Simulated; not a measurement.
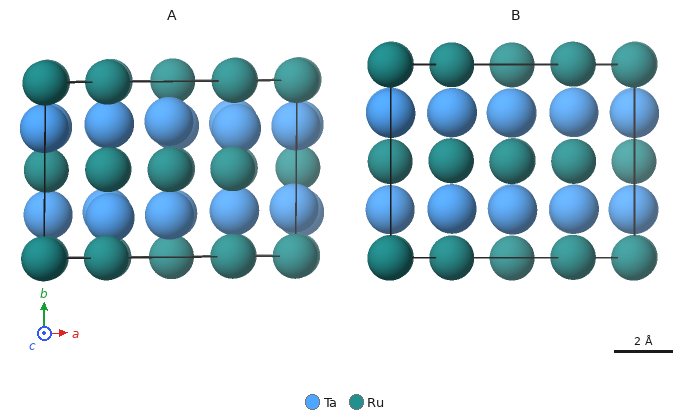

Two geometries of solid Ta4Ru3 (a generated structure, set up in P1) (coarse preliminary run), drawn at one scale. One is the start of a relaxation, the other its converged end. A spheres-only model of the larger cell on standard axes (2 times the calculation's cell), seen along the c axis.

All numbers below come from DFT PBEsol, scalar-relativistic, plane waves, PAW. Settings: plane-wave cutoff 420 eV; k-point mesh 3 × 2 × 2; occupations gaussian; smearing width 0.1 eV; mesh shifted by (0, 0.5, 0.5); no spin polarisation; cell and atoms relaxed; force threshold 0.04 eV/Å; at most 50 steps.

> Which geometry has the lower energy?

Structure A is the relaxed one. Case: 2 of 8 Ru atoms taken out at random. The atom that moves furthest relative to the cell is a Ta atom (0.18 Å along [1 −3 0]). Largest moves by element: Ta 0.18 Å, Ru 0.05 Å. The drawn cell changes as follows: a 12.094 → 12.473 Å (+3.1 %), b 6.774 → 6.166 Å (−9.0 %), c 8.552 → 8.726 Å (+2.0 %), α 90.0° → 90.5°, β 135.0° → 135.6°, γ 90.0° → 89.1°; the volume changes by −5.2 %. Near-neighbour distances that change, for instance: Ta–Ta 3.401 → 2.881 Å, Ta–Ta 3.366 → 2.881 Å, Ru–Ru 3.419 → 3.070 Å, Ta–Ta 3.422 → 3.080 Å. Within 0.06 Å the space group is P1 at the start and C2/m at the end; at a tighter tolerance small leftover displacements or strains of the cell lower it. Over 5 accepted moves (8 points after the start) the energy falls by 118 meV per atom. Largest force component: 1 eV/Å at the start, 0.016 eV/Å at the end. The pressure goes from −7.99 to 0.06 GPa. The line search rejected the trial steps at points 4, 6 of the run. The SCF was repeated once at an unchanged geometry on a basis and grid sized afresh for the cell, which shifted the energy by 0.2 meV per atom at most.

Limits of the set-up: the k-point mesh is coarse for a cell with partly filled bands.

Timing: the PBEsol cell relaxation behind this (14 atoms in its input) took 55 s on 4 threads of Intel Xeon Platinum 8488C (Sapphire Rapids), with a peak memory of 0.95 GiB. The command was `dft run input.yaml --threads 4 --pin off --max-ram 9216MiB --backend cpu --events-out ev --progress --plain --runs-dir out`. The host was shared, so the time is rough. The program was a development build.
